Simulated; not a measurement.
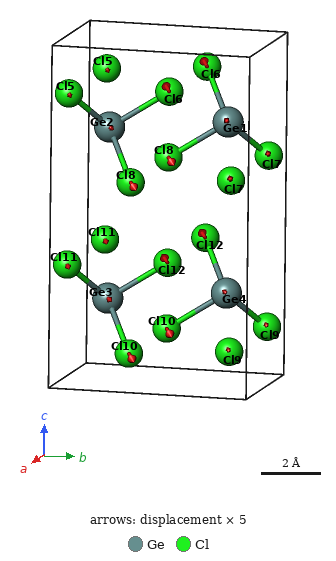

A relaxation of solid GeCl₂ (a generated structure, set up in P-1). The starting structure is drawn; red arrows show the displacements (the part carried along by the change of the cell is left out), magnified 5 times.

A ball-and-stick model of the cell of the calculation, seen slightly off an axis.

These are results of DFT PBE+D3(BJ), scalar-relativistic, plane waves, PAW, not measurements. Set-up: plane-wave cutoff 420 eV; k-point mesh 6 × 4 × 2; occupations fixed; no spin polarisation; cell and atoms relaxed; force threshold 0.001 eV/Å; at most 60 steps.

Question: Describe the change and its energy.

Answer: The energy falls by 0.2 meV per atom in 20 accepted moves (25 points after the start). The largest force component goes from 0.0099 to 0.00099 eV/Å. Pressure: 0.01 GPa at the start and 0.00 GPa at the end. The line search rejected the trial steps at points 1, 8, 10, 11 of the run. The SCF was repeated once at an unchanged geometry on a basis and grid sized afresh for the cell, which shifted the energy by less than 0.05 meV per atom at most. The largest moves relative to the cell, 0.13 Å, are those of Cl6 and Cl10. Cl6 goes roughly along [−3 −1 0]. Largest moves by element: Cl 0.13 Å, Ge 0.05 Å. The volume changes by −0.4 %, with a 4.093 → 4.042 Å (−1.2 %), b 6.948 → 7.103 Å (+2.2 %), c 11.904 → 11.710 Å (−1.6 %), α 90.1° → 90.3°, β 92.0° → 89.1°, γ 94.5° → 92.7°. Among the contacts that change: Ge1–Cl6 2.574 → 2.625 Å, Ge1–Cl8 2.487 → 2.459 Å, Ge1–Cl7 2.386 → 2.402 Å. The space group stays P-1 (No. 2). The run took 2.3 min on 4 threads of Intel(R) Xeon(R) 6975P-C (Granite Rapids), on a shared host, peak memory 1.2 GiB.
